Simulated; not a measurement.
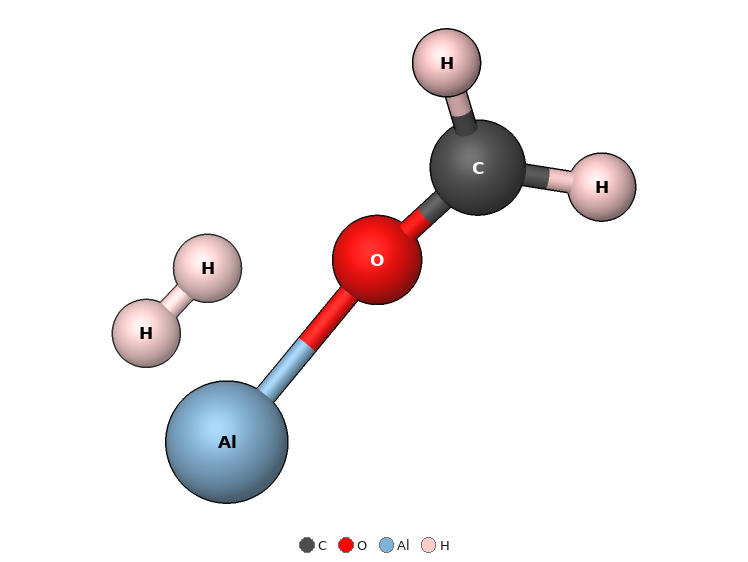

The species has charge +1 and is a spin singlet. The computed structure is the end point of a PBE-D4/def2-SVP optimisation. No frequency run is at hand to confirm it as a minimum. Level of theory: RKS PBE-D4/def2-SVP.

Computed properties:

The species is CH4AlO(+).
- dispersion correction: −9.0 kJ/mol

Cost: the run behind this (7 atoms in its input) needed 22 s of wall time on 2 threads of Arm Neoverse V1. The host was shared with other jobs. The program was a development build.
